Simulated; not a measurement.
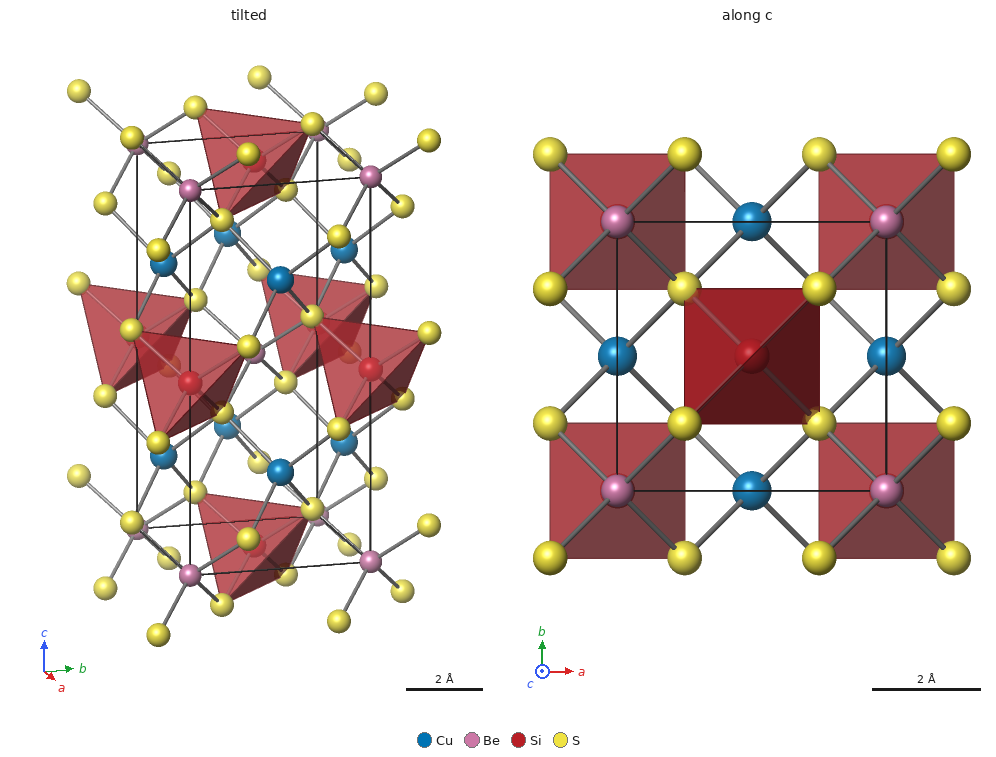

Polyhedral drawing of the structure, looking slightly off an axis and along the c axis. Lines trace the edges of the conventional unit cell. Some atoms of the next cells are drawn as well.

BeCu$_{2}$SiS$_{4}$, space group I-42m (No. 121), a = 5.006 Å, b = 5.006 Å, c = 10.597 Å, α = 90.00°, β = 90.00°, γ = 90.00°. Source of the structure: a structure type filled with these elements by a generator (whether the compound takes this form wasn't checked). Earlier steps of the study may have refined or changed the cell and positions. The program was used for an electronic-structure calculation on it.

This one geometry was computed with an electronic-structure code (DFT, plane waves, PAW) at four levels of theory: PBE0, r2SCAN, HSE06 and PBE. It was relaxed beforehand with r2SCAN.

### Which level gives the highest pressure at this volume, and what does that say about its equilibrium volume?

Highest: PBE (2.0 GPa), which points to the largest equilibrium volume. Lowest, with the smallest volume: r2SCAN (0.0 GPa). Levels within 0.5 GPa of each other can't be told apart.

### How does the band gap change with the level of theory?

PBE: a gap of 1.56 eV, indirect; r2SCAN: a gap of 1.86 eV, indirect; HSE06: a gap of 2.71 eV, indirect; PBE0: a gap of 3.42 eV, indirect.

### Collect the results in a table.

| level | cutoff (eV) | k-mesh of the run's cell | gap (eV) | pressure (GPa) |
| --- | --- | --- | --- | --- |
| PBE0 | 420 | 4×4×4 | 3.42 | 0.8 |
| r2SCAN | 500 | 8×8×8 | 1.86 | 0.0 |
| HSE06 | 420 | 4×4×4 | 2.71 | 0.9 |
| PBE | 420 | 8×8×8 | 1.56 | 2.0 |

Gaps are taken on the k-mesh, the band path or extra points of each run.

Wall times with 8 atoms in the input: PBE band structure, 18 s on 2 threads; r2SCAN single point, 26 s on 2 threads; HSE06 single point, 2.1 min on one NVIDIA H100 GPU, with 2 threads; PBE0 single point, 2.1 min on one NVIDIA H100 GPU, with 2 threads. They ran on 2 threads of AMD EPYC 7R13 (Zen 3), plus one NVIDIA H100 GPU for 2 of the runs. This isn't a like-for-like benchmark. The hosts were shared, and the program was a development build.
